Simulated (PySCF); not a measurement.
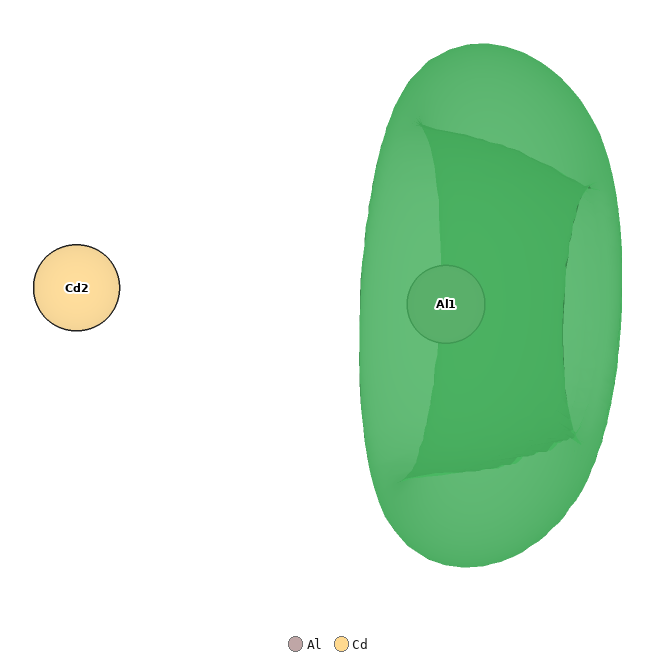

AlCd (charge −1, triplet). Isosurface of the ELF at 0.9 (green), seen from one side. Core shells and regions of very low density are left out.

Core potentials replace the inner electrons of Cd.

These are results of PBE0/def2-SVPD, non-relativistic Hamiltonian with scalar-relativistic core potentials where named, at a bond length of 2.694 Å (PySCF 2.14.0), not measurements.

```xyz
2

Al    0.0000    0.0000   -2.1781
Cd    0.0000    0.0000    0.5159
```

Identify the bonds, lone pairs and shells in this picture.

Answer. The ELF exceeds this value in one region wrapped around Al (its valence shell).

Values along some short contacts:
Al–Cd (2.69 Å): the ELF is about 0.30 at the midpoint.
